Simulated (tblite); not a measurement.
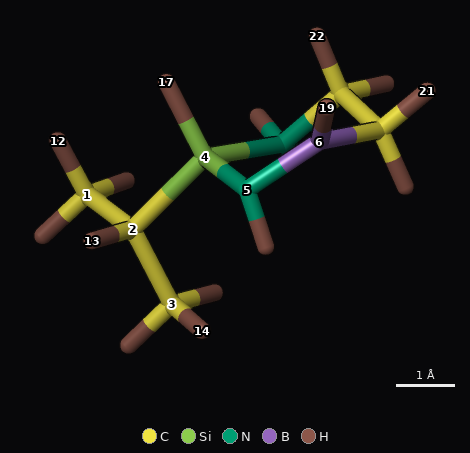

The input geometry (stick view, seen at a tilt; atoms are numbered from 1 in the order of the input).

# Geometry relaxation of C$_{5}$H$_{15}$BN$_{2}$Si

C$_{5}$H$_{15}$BN$_{2}$Si, computed with GFN2-xTB geometry optimisation, gas phase (tblite 0.8.0).

It belongs to a series of runs on one base structure; here: H on Si replaced by iPr.

The program's output
```
step      E/eV     max force
  0    -739.79562    2.027
  1    -740.00373    1.310
  2    -740.11958    0.684
  3    -740.14912    0.472
  4    -740.17964    0.346
  5    -740.19244    0.341
  6    -740.22651    0.418
  7    -740.24712    0.344
  8    -740.26029    0.218
  9    -740.26743    0.221
 10    -740.27565    0.234
 11    -740.28443    0.247
 12    -740.29318    0.250
 13    -740.30183    0.259
 14    -740.31230    0.358
 15    -740.32895    0.502
 16    -740.35304    1.182
 17    -740.39298    1.032
 18    -740.47287    0.963
 19    -740.55254    2.123
 20    -740.49120    2.687
 21    -740.64074    0.519
 22    -740.66771    0.474
 23    -740.73238    0.860
 24    -740.75182    0.367
 25    -740.77787    0.591
 26    -740.81921    0.803
 27    -740.85744    0.525
 28    -740.88881    0.503
 29    -740.92624    0.426
 30    -740.95007    0.396
 31    -740.96894    0.367
 32    -740.98682    0.319
 33    -741.00219    0.271
 34    -741.01875    0.327
 35    -741.03698    0.306
 36    -741.05444    0.308
 37    -741.06724    0.227
 38    -741.07689    0.258
 39    -741.08472    0.251
 40    -741.09416    0.195
 41    -741.10155    0.145
 42    -741.10773    0.191
 43    -741.11315    0.210
 44    -741.11830    0.151
 45    -741.12207    0.154
 46    -741.12481    0.116
 47    -741.12709    0.137
 48    -741.12940    0.112
 49    -741.13128    0.081
 50    -741.13271    0.086
 51    -741.13379    0.081
 52    -741.13482    0.065
 53    -741.13594    0.076
 54    -741.13720    0.083
 55    -741.13872    0.107
 56    -741.14067    0.109
 57    -741.14317    0.139
 58    -741.14587    0.169
 59    -741.14817    0.124
 60    -741.14991    0.100
 61    -741.15126    0.096
 62    -741.15236    0.079
 63    -741.15328    0.086
 64    -741.15406    0.056
 65    -741.15480    0.051
 66    -741.15544    0.061
 67    -741.15595    0.054
 68    -741.15638    0.052
 69    -741.15676    0.035
 70    -741.15713    0.040
 71    -741.15753    0.056
 72    -741.15799    0.062
 73    -741.15854    0.060
 74    -741.15913    0.049
 75    -741.15959    0.048
 76    -741.15995    0.063
 77    -741.16029    0.071
 78    -741.16073    0.064
 79    -741.16128    0.068
 80    -741.16188    0.078
 81    -741.16247    0.068
 82    -741.16318    0.096
 83    -741.16406    0.091
 84    -741.16489    0.067
 85    -741.16547    0.069
 86    -741.16586    0.040
 87    -741.16621    0.041
 88    -741.16660    0.042
 89    -741.16692    0.034
 90    -741.16709    0.027
 91    -741.16720    0.026
 92    -741.16734    0.029
 93    -741.16752    0.028
 94    -741.16771    0.028
 95    -741.16789    0.026
 96    -741.16809    0.035
 97    -741.16835    0.046
 98    -741.16867    0.042
 99    -741.16894    0.032
100    -741.16911    0.028
101    -741.16924    0.027
102    -741.16939    0.032
103    -741.16960    0.034
104    -741.16982    0.029
105    -741.17000    0.030
106    -741.17012    0.026
107    -741.17024    0.025
108    -741.17037    0.025
109    -741.17052    0.025
110    -741.17067    0.024
111    -741.17082    0.023
112    -741.17096    0.026
113    -741.17109    0.023
114    -741.17123    0.025
115    -741.17136    0.027
116    -741.17151    0.026
117    -741.17165    0.023
118    -741.17176    0.018
119    -741.17185    0.017
120    -741.17191    0.017
121    -741.17197    0.016
122    -741.17203    0.017
123    -741.17210    0.017
124    -741.17215    0.013
125    -741.17219    0.013
126    -741.17223    0.013
127    -741.17226    0.013
128    -741.17229    0.012
129    -741.17232    0.012
130    -741.17235    0.014
131    -741.17239    0.016
132    -741.17242    0.011
133    -741.17244    0.008
```

Trajectory as extended XYZ (Å, eV, eV/Å), 4 of the 134 frames kept, from step=0 to step=133
```
24
Properties=species:S:1:pos:R:3:forces:R:3 step=0 energy=-739.79562
C     2.8329    0.0671    0.6899   -0.3570   0.1470   0.1380
C     1.8786    0.0961   -0.5251    0.4120  -0.3860   0.4140
C     1.8030   -1.2982   -1.1547   -0.3920  -0.0110  -0.4120
Si    0.1774    0.7100   -0.0056   -1.0370  -0.6510  -0.0100
N    -0.8488    1.0062   -1.4289   -1.2550  -1.3660   0.8170
B    -2.2906    1.1044   -0.9404    1.2760   0.0440  -0.3220
C    -2.8727   -0.0058    0.0468   -0.1890   0.4090  -0.2790
C    -2.0114   -0.0985    1.3275   -0.2890  -0.5480   0.2340
N    -0.6403   -0.5355    1.0271    0.6380   1.6170   0.2230
H     2.4535   -0.6391    1.4695    0.3790   0.5700  -0.6900
H     3.8390   -0.2453    0.3728   -0.3630   0.0850   0.2230
H     2.8970    1.0816    1.1383    0.0190  -0.7060  -0.2480
H     2.2802    0.8087   -1.2544    0.0320  -0.2040   0.0800
H     1.1592   -1.2611   -2.0679    0.5190  -0.1390   0.6990
H     1.3671   -2.0253   -0.4427    0.2780   0.4330  -0.4360
H     2.8018   -1.6356   -1.4549   -0.2500  -0.0190   0.0720
H     0.3214    1.9560    0.7680   -0.0970   0.1360  -0.1680
H    -0.8011    0.1475   -2.0335    0.0480   1.1560   0.6600
H    -2.9337    2.0600   -1.1962    0.2820  -0.0950  -0.0380
H    -2.8805   -0.9883   -0.4640   -0.0490   0.3470   0.4670
H    -3.9180    0.2697    0.3280    0.7040  -0.4820  -0.0560
H    -2.0196    0.8725    1.8686   -0.0880  -0.2770  -0.3320
H    -2.4783   -0.8456    2.0102    0.2700   0.2670  -0.2950
H    -0.1281   -0.5816    1.9291   -0.4900  -0.3240  -0.7400
24
Properties=species:S:1:pos:R:3:forces:R:3 step=44 energy=-741.11830
C     2.8221    0.0025    0.6700   -0.0010  -0.0060  -0.0100
C     1.8649    0.0121   -0.5174    0.0020  -0.0320  -0.0300
C     1.8034   -1.3776   -1.1491   -0.0270   0.0000   0.0260
Si    0.2051    0.7540    0.0634    0.1030  -0.0270  -0.0870
N    -0.9667    1.0888   -1.1845    0.0340   0.0200   0.0420
B    -2.3343    0.8654   -1.0776   -0.0600  -0.0200   0.1050
C    -2.8819    0.0010    0.1397   -0.0090   0.0350  -0.0700
C    -2.0170   -0.0668    1.4016   -0.1240  -0.0190  -0.0610
N    -0.6192   -0.3246    1.1032   -0.0390  -0.0240  -0.0460
H     2.4825   -0.6985    1.4276   -0.0280  -0.0350   0.0160
H     3.8255   -0.2938    0.3684    0.0200   0.0130  -0.0330
H     2.8724    0.9882    1.1229    0.0660   0.0310   0.0170
H     2.2838    0.6908   -1.2690   -0.0280   0.0080   0.0470
H     1.1671   -1.3757   -2.0309   -0.0140   0.0110   0.0070
H     1.4146   -2.1117   -0.4481   -0.0830   0.0490   0.0540
H     2.8010   -1.7098   -1.4443   -0.0330   0.0760  -0.0240
H     0.5059    2.0930    0.6279    0.0340   0.0330   0.0460
H    -0.6293    1.6065   -1.9782    0.0370   0.0220  -0.1010
H    -3.0781    1.2682   -1.8974    0.0810  -0.0500  -0.0070
H    -3.0102   -1.0096   -0.2686    0.0290   0.0350   0.1440
H    -3.8782    0.3313    0.4485    0.0400  -0.0560  -0.0480
H    -2.1335    0.8736    1.9612    0.0230  -0.0130  -0.0420
H    -2.3775   -0.8768    2.0396   -0.0490  -0.0550   0.0910
H    -0.1341   -0.7105    1.8985    0.0270   0.0040  -0.0380
24
Properties=species:S:1:pos:R:3:forces:R:3 step=89 energy=-741.16692
C     2.8908   -0.0281    0.6237   -0.0010  -0.0070   0.0030
C     1.8434    0.0687   -0.4792    0.0050  -0.0020   0.0030
C     1.6193   -1.2907   -1.1351    0.0010  -0.0030   0.0050
Si    0.2350    0.8320    0.1881   -0.0020  -0.0090   0.0140
N    -0.8925    1.1490   -1.1035   -0.0140  -0.0050   0.0020
B    -2.2244    0.7487   -1.1268   -0.0290   0.0180  -0.0030
C    -2.8211   -0.0903    0.0829    0.0080  -0.0090   0.0070
C    -2.0401   -0.0520    1.3968    0.0070   0.0090  -0.0090
N    -0.6206   -0.2807    1.1705   -0.0200  -0.0030  -0.0210
H     2.5539   -0.6941    1.4148   -0.0030  -0.0160  -0.0080
H     3.8332   -0.4138    0.2351   -0.0060   0.0090   0.0030
H     3.0742    0.9507    1.0614    0.0140  -0.0150  -0.0060
H     2.2392    0.7457   -1.2433    0.0050   0.0050   0.0040
H     0.9081   -1.2051   -1.9537    0.0060  -0.0080  -0.0010
H     1.2218   -2.0014   -0.4147    0.0020   0.0020   0.0170
H     2.5548   -1.6892   -1.5286   -0.0050   0.0030  -0.0060
H     0.5396    2.1424    0.8093   -0.0070   0.0270  -0.0090
H    -0.5304    1.6500   -1.8996   -0.0030   0.0130   0.0010
H    -2.8920    0.9896   -2.0657    0.0070  -0.0030   0.0200
H    -2.8724   -1.1298   -0.2551    0.0090  -0.0110  -0.0010
H    -3.8515    0.2023    0.2983    0.0070  -0.0070  -0.0160
H    -2.2055    0.9203    1.8829    0.0000  -0.0150  -0.0020
H    -2.4123   -0.8303    2.0722    0.0110   0.0260  -0.0080
H    -0.1623   -0.6741    1.9770    0.0060   0.0010   0.0090
24
Properties=species:S:1:pos:R:3:forces:R:3 step=133 energy=-741.17244
C     2.8827   -0.0706    0.6196    0.0010  -0.0030   0.0030
C     1.8313    0.0691   -0.4750    0.0050   0.0010   0.0000
C     1.5625   -1.2833   -1.1295    0.0010  -0.0010  -0.0010
Si    0.2462    0.8770    0.2002   -0.0010   0.0020  -0.0010
N    -0.8966    1.1968   -1.0791   -0.0050   0.0030  -0.0020
B    -2.2113    0.7454   -1.1273   -0.0060   0.0010   0.0000
C    -2.7659   -0.1646    0.0506    0.0010  -0.0030   0.0030
C    -2.0361   -0.0339    1.3867   -0.0010   0.0010   0.0020
N    -0.6038   -0.2157    1.2092   -0.0030   0.0040  -0.0020
H     2.5364   -0.7518    1.3935    0.0020   0.0000   0.0050
H     3.8158   -0.4634    0.2165   -0.0030   0.0000   0.0000
H     3.0883    0.8927    1.0808    0.0030  -0.0040  -0.0030
H     2.2435    0.7362   -1.2389    0.0020   0.0030  -0.0030
H     0.8173   -1.1879   -1.9159    0.0030   0.0020  -0.0050
H     1.1902   -1.9917   -0.3933   -0.0060   0.0020   0.0030
H     2.4751   -1.6901   -1.5653    0.0020  -0.0040   0.0010
H     0.5734    2.1998    0.7842   -0.0020   0.0020   0.0010
H    -0.5557    1.7523   -1.8483    0.0030  -0.0030   0.0010
H    -2.8861    1.0019   -2.0553   -0.0020   0.0010  -0.0040
H    -2.6834   -1.2041   -0.2805    0.0040  -0.0030   0.0010
H    -3.8295    0.0112    0.2252    0.0030   0.0020   0.0040
H    -2.2566    0.9511    1.8214   -0.0020   0.0010   0.0020
H    -2.3969   -0.7945    2.0869   -0.0010  -0.0060  -0.0050
H    -0.1527   -0.5623    2.0411    0.0030   0.0020  -0.0010
```

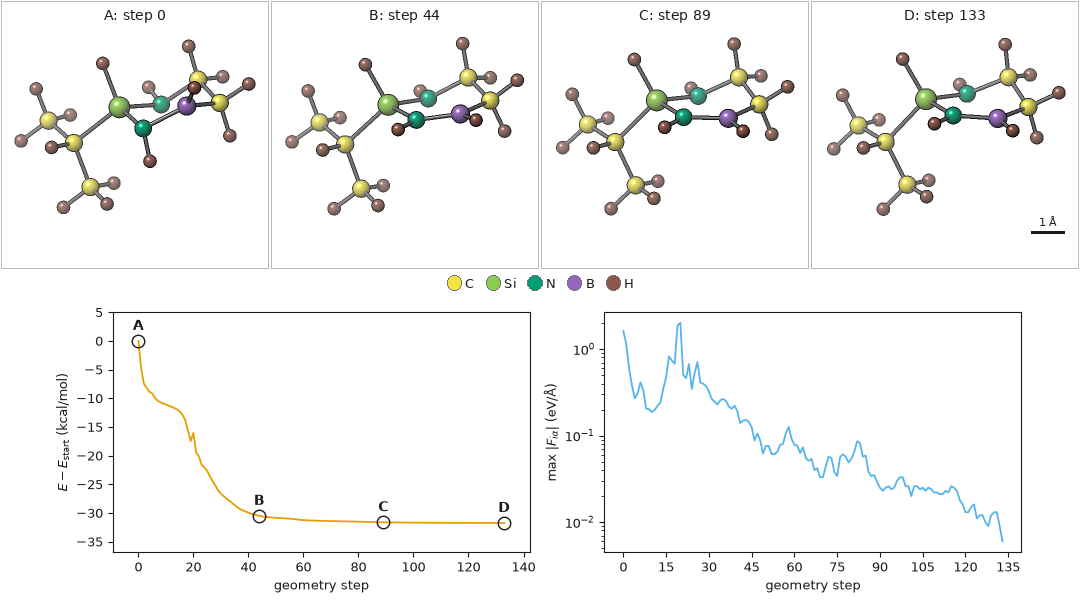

Frames of the relaxation (ball-and-stick view, seen at a tilt) above the curves, on which the letters mark them (steps are counted from 0).

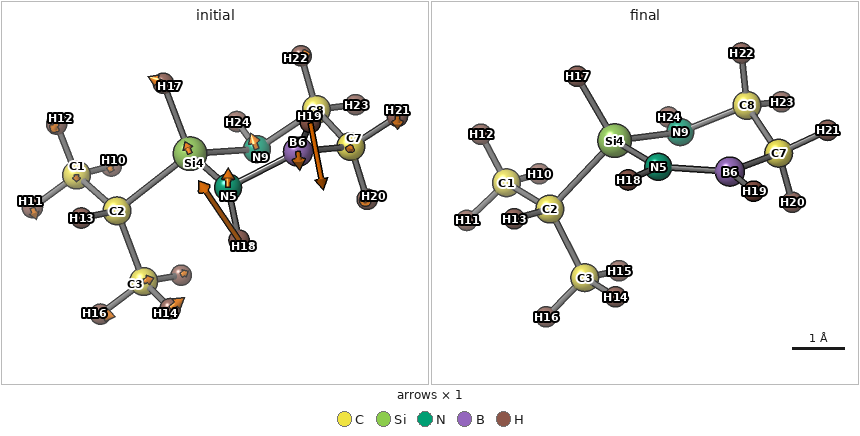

Before (left) and after (right) the relaxation, at one scale (ball-and-stick view, seen at a tilt). The orange arrows give the displacements, at true length. After 133 geometry steps the energy has fallen by 31.8 kcal/mol. Largest force component: 1.6 eV/Å at the start, 0.006 eV/Å at the end. H18 moves most after the best rigid fit: 1.65 Å. By element the largest moves are H 1.65 Å, N 0.41 Å, B 0.41 Å, Si 0.28 Å, C 0.24 Å. Among the contacts that change: N5–B6 1.525 → 1.391 Å, Si4–N9 1.813 → 1.713 Å, N5–H18 1.051 → 1.008 Å, Si4–N5 1.779 → 1.745 Å. Among the angles that change: Si4–N5–B6 107.4° → 125.8°, B6–N5–H18 106.2° → 118.2°, Si4–N9–H24 107.6° → 118.9°. (Atoms are counted from 1 in the order of the input.)

This output came from the following input.

Input
```
{"job": {"kind": "relax", "xc": "GFN2-xTB", "basis": "xTB"}, "charge": 0, "multiplicity": 1}
C      2.832900     0.067100     0.689900
C      1.878600     0.096100    -0.525100
C      1.803000    -1.298200    -1.154700
Si     0.177400     0.710000    -0.005600
N     -0.848800     1.006200    -1.428900
B     -2.290600     1.104400    -0.940400
C     -2.872700    -0.005800     0.046800
C     -2.011400    -0.098500     1.327500
N     -0.640300    -0.535500     1.027100
H      2.453500    -0.639100     1.469500
H      3.839000    -0.245300     0.372800
H      2.897000     1.081600     1.138300
H      2.280200     0.808700    -1.254400
H      1.159200    -1.261100    -2.067900
H      1.367100    -2.025300    -0.442700
H      2.801800    -1.635600    -1.454900
H      0.321400     1.956000     0.768000
H     -0.801100     0.147500    -2.033500
H     -2.933700     2.060000    -1.196200
H     -2.880500    -0.988300    -0.464000
H     -3.918000     0.269700     0.328000
H     -2.019600     0.872500     1.868600
H     -2.478300    -0.845600     2.010200
H     -0.128100    -0.581600     1.929100
```

The first line tells a small driver script what to run in tblite; the rest is the geometry in Å.

Launched with:
```bash
OMP_NUM_THREADS=1 python <driver script> task.json out
```

Summary

- outcome: converged
- total energy: −741.1724 eV
- hardware: 1 CPU thread, shared host
- wall time: 2.4 s
- peak memory: 0.18 GiB

Hardware used: one thread of Arm Neoverse N1. The machine was shared with other jobs.
